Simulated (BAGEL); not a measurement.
**C2F3 (trifluorovinyl radical): UHF/6-31G(d) (density fitting with cc-pvqz-jkfit, spherical functions)**

What is the vertical ionisation energy of C2F3 (trifluorovinyl radical) at UHF/6-31G* (density fitting with cc-pvqz-jkfit, spherical functions)? 

Program for the calculation: BAGEL 1.2.2.

2 further runs of the same task are left out: 2 set aside as unsound or not needed.

### Step 1. The structure to begin with

C2F3 has 5 atoms, charge 0, and is taken as a doublet. SMILES: `F[C]=C(F)F`. The shape is that of a PBE0-D4/def2-TZVP optimisation.

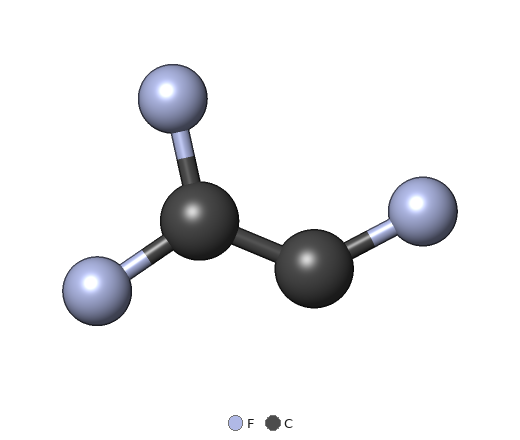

Viewed from a chosen angle; fluorine light blue, carbon dark grey.

### Step 2. A single-point energy at UHF/6-31G(d) (density fitting with cc-pvqz-jkfit, spherical functions)

File calc.json:

```json
{ "bagel" : [

{
  "title" : "molecule",
  "basis" : "6-31gs.json",
  "df_basis" : "cc-pvqz-jkfit",
  "angstrom" : "true",
  "geometry" : [
    { "atom" : "F", "xyz" : [       0.577720,      -1.033470,       1.511080 ] },
    { "atom" : "C", "xyz" : [       0.506940,       0.038840,       0.785720 ] },
    { "atom" : "C", "xyz" : [      -0.126500,       0.247860,      -0.343200 ] },
    { "atom" : "F", "xyz" : [      -0.848620,      -0.650470,      -0.980670 ] },
    { "atom" : "F", "xyz" : [      -0.109540,       1.397240,      -0.972920 ] }
  ]
},

{ "title" : "uhf", "nopen" : 1 },

{ "title" : "print", "file" : "orbitals.molden", "orbitals" : "true" }

]}
```

The basis set 6-31G* is read from a file made from the Basis Set Exchange's data (not shown).

The run is started by

```console
$ BAGEL_NUM_THREADS=1 BAGEL calc.json > calc.out
```

Standard output:

```text
* using 1 threads per process

  ===============================================================
  ===============================================================

  *** Geometry ***

  { "atom" : "F", "xyz" : [      1.091733,     -1.952975,      2.855527 ] },
  { "atom" : "C", "xyz" : [      0.957978,      0.073397,      1.484796 ] },
  { "atom" : "C", "xyz" : [     -0.239050,      0.468388,     -0.648554 ] },
  { "atom" : "F", "xyz" : [     -1.603659,     -1.229210,     -1.853198 ] },
  { "atom" : "F", "xyz" : [     -0.207001,      2.640401,     -1.838552 ] },

  Number of auxiliary basis functions:      530

  Since a DF basis is specified, we compute 2- and 3-index integrals:
    o Being stored without compression. Storage requirement is 0.021 GB

  Number of basis functions:       70
  Number of electrons      :       39

    * METHOD: MOLECULE                             0.14

  *** Open-shell HF ***

  === Nuclear Repulsion ===
   163.4039437925

      * DIIS with orbital gradients will be used.

  === UHF iteration (6-31gs.json) ===
      0       -373.70545367          0.04707847           0.06
      1       -373.83315997          0.03175018           0.06
      2       -373.87968042          0.02005716           0.06
      3       -373.90976714          0.00140410           0.06
      4       -373.91122774          0.00050089           0.06
      5       -373.91183150          0.00026331           0.06
      6       -373.91266809          0.00014853           0.06
      7       -373.91333593          0.00012197           0.06
      8       -373.91403980          0.00010780           0.06
      9       -373.91499686          0.00009504           0.06
     10       -373.91528259          0.00007046           0.06
     11       -373.91545782          0.00002314           0.06
     12       -373.91546020          0.00001079           0.06
     13       -373.91545981          0.00000835           0.06
     14       -373.91546000          0.00000325           0.05
     15       -373.91546033          0.00000082           0.05
     16       -373.91546035          0.00000058           0.06
     17       -373.91546037          0.00000013           0.06
     18       -373.91546037          0.00000007           0.06
     19       -373.91546037          0.00000003           0.06
     20       -373.91546037          0.00000001           0.06
     21       -373.91546037          0.00000001           0.06
    * SCF iteration converged.

    * S^2 (UHF) is 0.9473

    * Permanent dipole moment:
           (   -0.137337,    -0.134116,    -0.142252) a.u.

    * METHOD: UHF                                  1.30

    * METHOD: PRINT                                0.01

  ===============================================================
```

It took 1.6 s on 1 thread of AMD EPYC 9R45 (Zen 5), shared host; peak memory 0.1 GiB.

### Step 3. The singlet cation, same level

File input.json:

```json
{ "bagel": [

{
  "title": "molecule",
  "basis": "6-31gs.json",
  "df_basis": "cc-pvqz-jkfit",
  "angstrom": true,
  "geometry": [
    { "atom": "F", "xyz": [       0.577720,      -1.033470,       1.511080 ] },
    { "atom": "C", "xyz": [       0.506940,       0.038840,       0.785720 ] },
    { "atom": "C", "xyz": [      -0.126500,       0.247860,      -0.343200 ] },
    { "atom": "F", "xyz": [      -0.848620,      -0.650470,      -0.980670 ] },
    { "atom": "F", "xyz": [      -0.109540,       1.397240,      -0.972920 ] }
  ]
},

{
  "title": "hf",
  "charge": 1
},

{
  "title": "print",
  "file": "orbitals.molden",
  "orbitals": true
}

]}
```

The basis set 6-31G* is read from a file made from the Basis Set Exchange's data (not shown).

The run is started by

```console
$ BAGEL_NUM_THREADS=1 BAGEL input.json > input.out
```

Standard output:

```text
* using 1 threads per process

  ===============================================================
  ===============================================================

  *** Geometry ***

  { "atom" : "F", "xyz" : [      1.091733,     -1.952975,      2.855527 ] },
  { "atom" : "C", "xyz" : [      0.957978,      0.073397,      1.484796 ] },
  { "atom" : "C", "xyz" : [     -0.239050,      0.468388,     -0.648554 ] },
  { "atom" : "F", "xyz" : [     -1.603659,     -1.229210,     -1.853198 ] },
  { "atom" : "F", "xyz" : [     -0.207001,      2.640401,     -1.838552 ] },

  Number of auxiliary basis functions:      530

  Since a DF basis is specified, we compute 2- and 3-index integrals:
    o Being stored without compression. Storage requirement is 0.021 GB

  Number of basis functions:       70
  Number of electrons      :       39

    * METHOD: MOLECULE                             0.14

  *** RHF ***

  === Nuclear Repulsion ===
   163.4039437925

      * DIIS with orbital gradients will be used.

  === RHF iteration (6-31gs.json) ===
      0       -373.19009864          0.03040526           0.03
      1       -373.32828746          0.02331747           0.03
      2       -373.47348808          0.00243088           0.03
      3       -373.47656812          0.00103676           0.03
      4       -373.47714973          0.00039761           0.03
      5       -373.47729125          0.00014708           0.03
      6       -373.47731157          0.00004690           0.03
      7       -373.47731385          0.00001702           0.03
      8       -373.47731407          0.00000821           0.03
      9       -373.47731411          0.00000387           0.03
     10       -373.47731412          0.00000164           0.03
     11       -373.47731412          0.00000061           0.03
     12       -373.47731412          0.00000028           0.03
     13       -373.47731412          0.00000014           0.03
     14       -373.47731412          0.00000010           0.03
     15       -373.47731412          0.00000009           0.03
     16       -373.47731412          0.00000009           0.03
     17       -373.47731412          0.00000008           0.03
     18       -373.47731412          0.00000008           0.03
     19       -373.47731412          0.00000008           0.03
     20       -373.47731412          0.00000006           0.03
     21       -373.47731412          0.00000004           0.03
     22       -373.47731412          0.00000002           0.03
     23       -373.47731412          0.00000001           0.03
     24       -373.47731412          0.00000001           0.03
    * SCF iteration converged.

    * Permanent dipole moment:
           (   -0.755414,    -0.311744,    -1.024918) a.u.

    * METHOD: HF                                   0.73

    * METHOD: PRINT                                0.01

  ===============================================================
```

Run time: 1 s. Hardware: 1 thread of AMD EPYC 9R45 (Zen 5), shared host; peak memory 0.1 GiB.

### Step 4. Results

Level: UHF/6-31G* (density fitting with cc-pvqz-jkfit, spherical functions).

| quantity | value |
| --- | --- |
| doublet C2F3: total energy | -373.91546 Eh |
| doublet C2F3: dipole moment | 0.61 D |
| doublet C2F3: ⟨S²⟩ | 0.947 |
| singlet cation: total energy | -373.47731 Eh |
| singlet cation: HOMO energy | -19.93 eV |
| singlet cation: LUMO energy | -9.80 eV |
| singlet cation: HOMO–LUMO gap | 10.14 eV |
| vertical ionisation energy (to the singlet cation) | 11.923 eV |

In words: The vertical ionisation energy comes to 11.92 eV (275 kcal/mol). Only the singlet of the ionised species was computed; a triplet could lie lower. ⟨S²⟩ (doublet C2F3) is 0.95 where a pure doublet has 0.75: the reference is spin-contaminated.
